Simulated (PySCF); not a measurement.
Single-point calculation, with input and output: C2N2Tl (charge −1)

The run: single-point calculation of C2N2Tl, charge −1. Method and program: RKS B3LYP, Tl def2-SVP with ECP60, N def2-SVP, C def2-SVP; non-relativistic Hamiltonian with a scalar-relativistic core potential; density fitting (PySCF 2.14.0).

It belongs to a series of runs on one base structure; here: finer grid at the relaxed geometry.

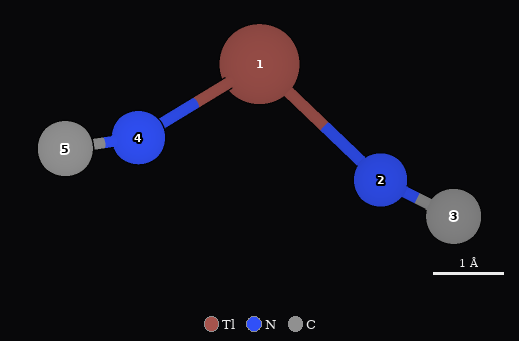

*The structure as given in the input (ball-and-stick view, seen at a tilt; atoms are numbered from 1 in the order of the input). Sticks mark near contacts.*

## Input file
```python
mol = gto.M(atom='''
Tl     1.35616    -0.09436    -0.00000
N     -0.23101     0.01607     1.83943
C     -0.62834     0.04372     2.94979
N     -0.23101     0.01607    -1.83943
C     -0.62834     0.04372    -2.94979''',
    basis={'Tl': 'def2-SVP', 'N': 'def2-SVP', 'C': 'def2-SVP'},
    ecp={'Tl': 'def2-SVP'},
    charge=-1, spin=0)
mf = dft.RKS(mol, xc='B3LYP')
mf.grids.atom_grid = (75, 302)  # f atoms: at least (60, 302), unpruned
mf = mf.density_fit()  # Tl def2-universal-JKFIT, N def2-universal-JKFIT, C def2-universal-JKFIT
mf.conv_tol = 1e-09; mf.max_cycle = 55
mf.kernel(dm0)
```

The script is an equivalent of the set-up of the self-consistent field. The run itself was carried out by a driver, which started from the orbitals of the step before it where there was one and computed the further properties.

Run as:
```bash
OMP_NUM_THREADS=2 python <driver script>
```

## Log
```
init E= -358.191716492009
  HOMO = -0.0975181252488885  LUMO = 0.0696930894304106  gap/eV = 4.55005
cycle= 1 E= -358.19171657342  delta_E= -8.14e-08  |g|= 9.19e-05  |ddm|= 0.000771
  HOMO = -0.097520273446243  LUMO = 0.0696959480303239  gap/eV = 4.55019
cycle= 2 E= -358.191716568648  delta_E= 4.77e-09  |g|= 0.000175  |ddm|= 0.000167
  HOMO = -0.0975190706195684  LUMO = 0.0696978656243132  gap/eV = 4.55020
cycle= 3 E= -358.191716575145  delta_E= -6.5e-09  |g|= 3.61e-05  |ddm|= 0.000134
  HOMO = -0.0975182378868256  LUMO = 0.0696962585872516  gap/eV = 4.55014
cycle= 4 E= -358.191716575445  delta_E= -3e-10  |g|= 6.12e-06  |ddm|= 3.53e-05
  HOMO = -0.0975190971484002  LUMO = 0.0696969534466056  gap/eV = 4.55018
Extra cycle  E= -358.191716575437  delta_E= 8.07e-12  |g|= 9.37e-06  |ddm|= 1.72e-05
converged SCF energy = -358.191716575437
```

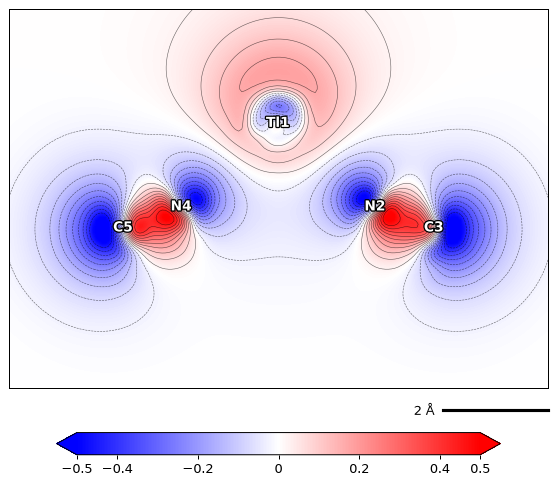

*The HOMO on the molecular plane (values in Å⁻³ᐟ²; the overall sign is arbitrary).*

It lies mainly on C3 (30 %), C5 (30 %), Tl1 (20 %), N2 (10 %) and N4 (10 %); it is symmetric in the molecular plane (σ or in-plane lone-pair type). Its energy is −2.65 eV.

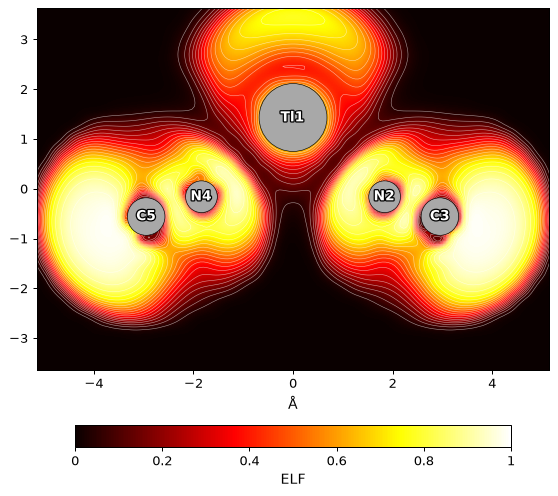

*ELF on the molecular plane. Grey discs, where drawn, cover atomic cores.*

The section cuts through Tl, N and C sites. C–N (1.18 Å): the ELF peaks at about 0.90 between the atoms (a multiple bond by its length, whose ELF region spreads away from the axis). Tl–N (2.43 Å): the ELF peaks at about 0.90 in the valence shell of N, 0.6 Å from its nucleus, and drops to about 0.10 between the two atoms (ionic bonding with no shared pair).

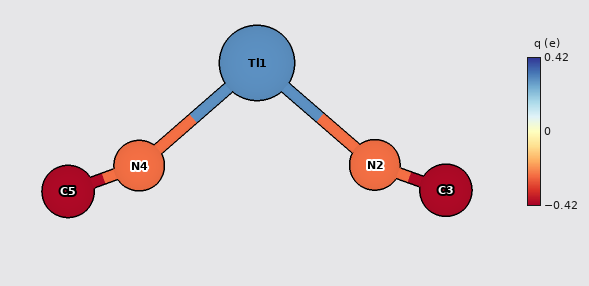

*Mulliken charges, as the colour of each atom (ball-and-stick view, seen on its broad side; atoms are numbered from 1 in the order of the input; Mulliken charges depend strongly on the basis).*

By element: Tl +0.30, N −0.25 and C −0.40 e.

## Summary

| quantity | value |
| --- | --- |
| outcome | converged |
| total energy | −358.191717 hartree |
| HOMO | −2.65 eV |
| LUMO | 1.90 eV |
| largest force (length of the vector) | 0.002 eV/Å |
| hardware | 2 threads of Arm Neoverse V1, 24 GiB of memory available, shared host |
| wall time | 6.8 s (CPU time 14 s) |
| peak memory | 0.96 GiB |
